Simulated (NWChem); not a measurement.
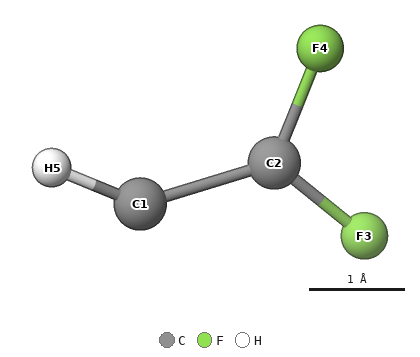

Figure 1. The input geometry (ball-and-stick view, seen at a tilt; atoms are numbered from 1 in the order of the input). Bond lengths as drawn: C–C 1.50 Å, C–F 1.31 to 1.32 Å and C–H 1.07 Å.

Single-point calculation, with input and output: C₂HF₂ (part 1 of 3)

System: C₂HF₂, multiplicity 2, SMILES [CH]=C(F)F.
Method: HF/3-21G, UHF (NWChem 7.3.0).

A bond length was changed on purpose from its optimised value.

What the program printed
```
Northwest Computational Chemistry Package (NWChem) 7.3.0
             --------------------------------------------------------

           Job information
           ---------------

    nwchem branch   = 7.3.0
    use scalapack   = T
    input           = c2hf2.nw
    prefix          = c2hf2.
    data base       = ./c2hf2.db
    status          = startup
    nproc           =        1

           Memory information
           ------------------

    heap     =     72089600 doubles =      550.0 Mbytes
    stack    =     72089597 doubles =      550.0 Mbytes
    global   =    144179200 doubles =     1100.0 Mbytes (distinct from heap & stack)
    total    =    288358397 doubles =     2200.0 Mbytes
    verify   = yes
    hardfail = no

           Directory information
           ---------------------

  0 permanent = .
  0 scratch   = .

                                NWChem Input Module
                                -------------------

                                       C2HF2
                                       -----

 Scaling coordinates for geometry "geometry" by  1.889725989
 (inverse scale =  0.529177249)

                             Geometry "geometry" -> ""
                             -------------------------

 Output coordinates in angstroms (scale by  1.889725989 to convert to a.u.)

  No.       Tag          Charge          X              Y              Z
 ---- ---------------- ---------- -------------- -------------- --------------
    1 C                    6.0000    -0.05697000     1.10452300    -0.03582500
    2 C                    6.0000     0.16360000    -0.36610000     0.12460000
    3 F                    9.0000     1.04380000    -0.91170000     0.93250000
    4 F                    9.0000    -0.49260000    -1.31320000    -0.52030000
    5 H                    1.0000    -0.66537000     1.79632300    -0.58432500

      Atomic Mass
      -----------

      C                 12.000000
      F                 18.998400
      H                  1.007825

 Effective nuclear repulsion energy (a.u.)     106.0697822555

            Nuclear Dipole moment (a.u.)
            ----------------------------
        X                 Y               Z
 ---------------- ---------------- ----------------
     9.3261945961   -26.0730011089     6.9128538820

            XYZ format geometry
            -------------------
     5
 geometry
 C                    -0.05697000     1.10452300    -0.03582500
 C                     0.16360000    -0.36610000     0.12460000
 F                     1.04380000    -0.91170000     0.93250000
 F                    -0.49260000    -1.31320000    -0.52030000
 H                    -0.66537000     1.79632300    -0.58432500

 ==============================================================================
                                internuclear distances
 ------------------------------------------------------------------------------
       center one      |      center two      | atomic units |  angstroms
 ------------------------------------------------------------------------------
    2 C                |   1 C                |     2.82646  |     1.49570
    3 F                |   2 C                |     2.48205  |     1.31344
    4 F                |   2 C                |     2.49522  |     1.32041
    5 H                |   1 C                |     2.02614  |     1.07219
 ------------------------------------------------------------------------------
                         number of included internuclear distances:          4
 ==============================================================================

 ==============================================================================
                                 internuclear angles
 ------------------------------------------------------------------------------
        center 1       |       center 2       |       center 3       |  degrees
 ------------------------------------------------------------------------------
    2 C                |   1 C                |   5 H                |   140.62
    1 C                |   2 C                |   3 F                |   124.98
    1 C                |   2 C                |   4 F                |   125.42
    3 F                |   2 C                |   4 F                |   109.60
 ------------------------------------------------------------------------------
                            number of included internuclear angles:          4
 ==============================================================================

 Summary of "ao basis" -> "" (spherical)
 ------------------------------------------------------------------------------
       Tag                 Description            Shells   Functions and Types
 ---------------- ------------------------------  ------  ---------------------
 *                           3-21G                    on all atoms

                      Basis "ao basis" -> "ao basis" (spherical)
                      -----
  [basis functions not shown]

 Summary of "ao basis" -> "ao basis" (spherical)
 ------------------------------------------------------------------------------
       Tag                 Description            Shells   Functions and Types
 ---------------- ------------------------------  ------  ---------------------
 C                           3-21G                   5        9   3s2p
 F                           3-21G                   5        9   3s2p
 H                           3-21G                   2        2   2s

                                 NWChem SCF Module
                                 -----------------

                                       C2HF2

  ao basis        = "ao basis"
  functions       =    38
  atoms           =     5
  alpha electrons =    16
  beta  electrons =    15
  charge          =   0.00
  wavefunction    = UHF
  input vectors   = atomic
  output vectors  = ./c2hf2.movecs
  use symmetry    = F
  symmetry adapt  = F

 Summary of "ao basis" -> "ao basis" (spherical)
 ------------------------------------------------------------------------------
       Tag                 Description            Shells   Functions and Types
 ---------------- ------------------------------  ------  ---------------------
 C                           3-21G                   5        9   3s2p
 F                           3-21G                   5        9   3s2p
 H                           3-21G                   2        2   2s

 Forming initial guess at       0.0s

      Superposition of Atomic Density Guess
      -------------------------------------

 Sum of atomic energies:        -273.13843842

      Non-variational initial energy
      ------------------------------

 Total energy =    -274.072285
 1-e energy   =    -589.441986
 2-e energy   =     209.299919
 HOMO         =      -0.176122
 LUMO         =       0.114874

 Starting SCF solution at       0.0s

 ----------------------------------------------
         Quadratically convergent UHF

 Convergence threshold     :          1.000E-08
 Maximum no. of iterations :           80
 Integral*density screening:          1.000E-10
 ----------------------------------------------

              iter       energy          gnorm     gmax       time
             ----- ------------------- --------- --------- --------
                 1     -273.4432044085  8.00D-01  1.80D-01      0.1
                 2     -273.5326279880  2.32D-01  5.88D-02      0.1
  ga_iter_lsolve: convergence stagnant ... aborting solve

 Disabled NR: increased maxiter to  90

                 3     -273.5436455265  9.84D-02  4.43D-02      0.2
                 4     -273.5472558722  8.52D-02  3.91D-02      0.2
                 5     -273.5529969040  1.36D-01  4.20D-02      0.3
                 6     -273.5607092988  1.59D-01  5.30D-02      0.3
                 7     -273.5676547471  7.63D-02  2.05D-02      0.4
                 8     -273.5687429525  2.17D-02  5.35D-03      0.4
                 9     -273.5688824731  1.50D-02  3.62D-03      0.4
                10     -273.5689156813  5.74D-03  1.61D-03      0.5
                11     -273.5689297424  3.60D-03  8.64D-04      0.5
                12     -273.5689316953  1.29D-03  4.77D-04      0.5
                13     -273.5689322726  6.70D-04  1.27D-04      0.6
                14     -273.5689323340  2.90D-04  7.23D-05      0.6
                15     -273.5689323530  1.29D-04  3.29D-05      0.6
                16     -273.5689323561  6.59D-05  1.56D-05      0.7
                17     -273.5689323571  2.32D-05  5.82D-06      0.7
                18     -273.5689323572  1.03D-05  2.91D-06      0.8
                19     -273.5689323572  3.66D-06  9.57D-07      0.8
                20     -273.5689323572  1.75D-06  3.32D-07      0.8
                21     -273.5689323572  8.34D-07  1.60D-07      0.8
                22     -273.5689323572  4.49D-07  8.04D-08      0.9
                23     -273.5689323572  2.51D-07  4.24D-08      0.9
                24     -273.5689323572  9.42D-08  2.44D-08      1.0
                25     -273.5689323572  2.78D-08  5.22D-09      1.0
                26     -273.5689323572  1.91D-08  4.50D-09      1.1
                27     -273.5689323572  4.75D-09  1.50D-09      1.1

       Final UHF  results
       ------------------

         Total SCF energy =   -273.568932357169
      One electron energy =   -589.117355081065
      Two electron energy =    209.478640468413
 Nuclear repulsion energy =    106.069782255483

                       Sz =      0.5000
                 Sz(Sz+1) =      0.7500
                      S^2 =      1.3174

        Time for solution =      1.1s

          Final alpha eigenvalues
          -----------------------

              1
    1  -26.2131
    2  -26.2113
    3  -11.3679
    4  -11.2648
    5   -1.6893
    6   -1.6219
    7   -1.0380
    8   -0.8648
    9   -0.7716
   10   -0.7575
   11   -0.7211
   12   -0.6473
   13   -0.6430
   14   -0.6306
   15   -0.4839
   16   -0.4466
   17    0.1921
   18    0.2510
   19    0.3794
   20    0.4714
   21    0.5416
   22    0.9067
   23    0.9092
   24    0.9253
   25    0.9908
   26    1.0118

          Final beta eigenvalues
          ----------------------

              1
    1  -26.2167
    2  -26.2130
    3  -11.3925
    4  -11.2189
    5   -1.7010
    6   -1.6274
    7   -0.9876
    8   -0.8355
    9   -0.7784
   10   -0.7668
   11   -0.7231
   12   -0.6880
   13   -0.6409
   14   -0.6137
   15   -0.3837
   16    0.0993
   17    0.1761
   18    0.2709
   19    0.3710
   20    0.4822
   21    0.5590
   22    0.8911
   23    0.9160
   24    0.9671
   25    1.0526
   26    1.0666

                    UHF Final Alpha Molecular Orbital Analysis
                    ------------------------------------------

 Vector    6  Occ=1.000000D+00  E=-1.621929D+00
              MO Center=  2.4D-01, -1.0D+00,  1.8D-01, r^2= 1.4D+00
   Bfn.  Coefficient  Atom+Function         Bfn.  Coefficient  Atom+Function
  ----- ------------  ---------------      ----- ------------  ---------------
    33     -0.578987  4 F  s                 24      0.562444  3 F  s
    28      0.179307  4 F  s                 19     -0.174069  3 F  s
    29     -0.171251  4 F  s                 20      0.166034  3 F  s

 Vector    7  Occ=1.000000D+00  E=-1.038037D+00
              MO Center= -2.7D-02,  6.2D-01, -2.3D-02, r^2= 1.3D+00
   Bfn.  Coefficient  Atom+Function         Bfn.  Coefficient  Atom+Function
  ----- ------------  ---------------      ----- ------------  ---------------
     6      0.525210  1 C  s                  2      0.224932  1 C  s
     1     -0.197294  1 C  s                 15      0.173618  2 C  s

 Vector    8  Occ=1.000000D+00  E=-8.648252D-01
              MO Center=  2.0D-01, -6.8D-01,  1.5D-01, r^2= 2.4D+00
   Bfn.  Coefficient  Atom+Function         Bfn.  Coefficient  Atom+Function
  ----- ------------  ---------------      ----- ------------  ---------------
     6      0.287893  1 C  s                 15     -0.243113  2 C  s
    24      0.238875  3 F  s                 33      0.234094  4 F  s
    25      0.215003  3 F  px                27      0.200216  3 F  pz
    21      0.197007  3 F  px                23      0.183248  3 F  pz
    34     -0.182987  4 F  px                36     -0.175952  4 F  pz

 Vector    9  Occ=1.000000D+00  E=-7.715582D-01
              MO Center=  2.7D-01, -9.0D-01,  2.1D-01, r^2= 1.9D+00
   Bfn.  Coefficient  Atom+Function         Bfn.  Coefficient  Atom+Function
  ----- ------------  ---------------      ----- ------------  ---------------
    26      0.301312  3 F  py                35     -0.282960  4 F  py
    22      0.280930  3 F  py                31     -0.262540  4 F  py
    12      0.179926  2 C  px                33      0.180575  4 F  s
    14      0.171595  2 C  pz                24     -0.155470  3 F  s

 Vector   10  Occ=1.000000D+00  E=-7.575433D-01
              MO Center= -8.2D-03, -1.3D-01, -2.9D-02, r^2= 2.7D+00
   Bfn.  Coefficient  Atom+Function         Bfn.  Coefficient  Atom+Function
  ----- ------------  ---------------      ----- ------------  ---------------
     6      0.320787  1 C  s                 35     -0.259514  4 F  py
    31     -0.243646  4 F  py                 4      0.209007  1 C  py
    17     -0.209315  2 C  py                15     -0.182329  2 C  s
    26     -0.168519  3 F  py                22     -0.162126  3 F  py
    37      0.150332  5 H  s

 Vector   11  Occ=1.000000D+00  E=-7.210983D-01
              MO Center=  2.7D-01, -9.8D-01,  2.1D-01, r^2= 1.6D+00
   Bfn.  Coefficient  Atom+Function         Bfn.  Coefficient  Atom+Function
  ----- ------------  ---------------      ----- ------------  ---------------
    27      0.271563  3 F  pz                36      0.264412  4 F  pz
    23      0.253922  3 F  pz                25     -0.254556  3 F  px
    32      0.247483  4 F  pz                34     -0.247844  4 F  px
    21     -0.238021  3 F  px                30     -0.231976  4 F  px

 Vector   12  Occ=1.000000D+00  E=-6.472545D-01
              MO Center=  2.6D-01, -1.1D+00,  1.9D-01, r^2= 1.6D+00
   Bfn.  Coefficient  Atom+Function         Bfn.  Coefficient  Atom+Function
  ----- ------------  ---------------      ----- ------------  ---------------
    36      0.323153  4 F  pz                27     -0.316205  3 F  pz
    34     -0.302929  4 F  px                25      0.296385  3 F  px
    32      0.283221  4 F  pz                23     -0.276702  3 F  pz
    30     -0.265497  4 F  px                21      0.259359  3 F  px

 Vector   13  Occ=1.000000D+00  E=-6.430156D-01
              MO Center=  6.9D-02, -1.0D+00,  1.5D-02, r^2= 1.7D+00
   Bfn.  Coefficient  Atom+Function         Bfn.  Coefficient  Atom+Function
  ----- ------------  ---------------      ----- ------------  ---------------
    34      0.312629  4 F  px                36      0.286660  4 F  pz
    30      0.282096  4 F  px                32      0.258130  4 F  pz
    25      0.236321  3 F  px                27      0.226816  3 F  pz
    21      0.203580  3 F  px                35     -0.203489  4 F  py
    31     -0.200548  4 F  py                23      0.196186  3 F  pz

 Vector   14  Occ=1.000000D+00  E=-6.305565D-01
              MO Center=  3.3D-01, -9.0D-02,  2.9D-01, r^2= 2.6D+00
   Bfn.  Coefficient  Atom+Function         Bfn.  Coefficient  Atom+Function
  ----- ------------  ---------------      ----- ------------  ---------------
    26      0.404284  3 F  py                22      0.363081  3 F  py
     4      0.251895  1 C  py                 8      0.236914  1 C  py
    35      0.221564  4 F  py                13     -0.189993  2 C  py
    31      0.182987  4 F  py                37      0.151815  5 H  s

 Vector   15  Occ=1.000000D+00  E=-4.838805D-01
              MO Center=  3.0D-03,  1.0D+00,  1.8D-02, r^2= 1.4D+00
   Bfn.  Coefficient  Atom+Function         Bfn.  Coefficient  Atom+Function
  ----- ------------  ---------------      ----- ------------  ---------------
     7      0.328304  1 C  px                 9      0.315536  1 C  pz
     3      0.312979  1 C  px                 5      0.301109  1 C  pz
     6      0.268909  1 C  s                  8      0.247477  1 C  py
     4      0.245544  1 C  py                35      0.181347  4 F  py

 Vector   16  Occ=1.000000D+00  E=-4.466417D-01
              MO Center= -2.9D-02,  9.2D-01, -1.5D-02, r^2= 1.4D+00
   Bfn.  Coefficient  Atom+Function         Bfn.  Coefficient  Atom+Function
  ----- ------------  ---------------      ----- ------------  ---------------
     9     -0.417085  1 C  pz                 7      0.390959  1 C  px
     5     -0.361079  1 C  pz                 3      0.338462  1 C  px
```

Time and hardware: the NWChem run behind this (5 atoms in its input) took 1.6 s (wall time) on one thread of Intel Xeon 6975P-C (Granite Rapids). The command was `nwchem c2hf2.nw > c2hf2.out`. The host was shared with other jobs.
